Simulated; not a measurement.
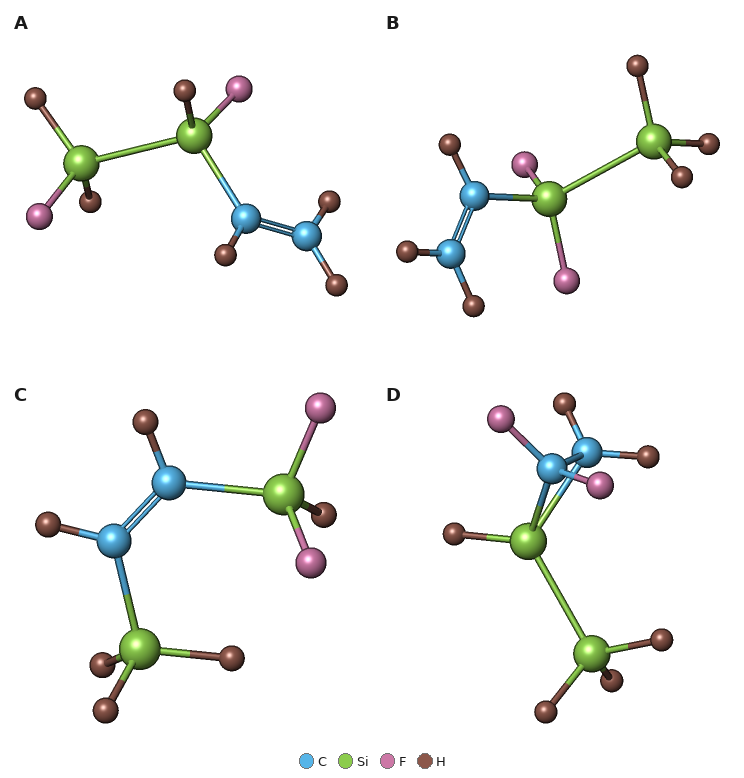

Figure made from data computed with an electronic-structure code.

Which panel belongs to which SMILES?
(1) C=C[Si](F)(F)[SiH3]
(2) F[SiH](F)/C=C\[SiH3]
(3) FC1(F)C[Si@H]1[SiH3]
(4) C=C[Si@@H](F)[SiH2]F

A is (4), B is (1), C is (2), D is (3).

Time and hardware: 4 timed runs behind this needed 15 to 44 s of wall time each, on 2 threads of AMD EPYC 7R13, plus one NVIDIA H100 GPU for 3 of the runs. Shared hosts and GPUs; development build.
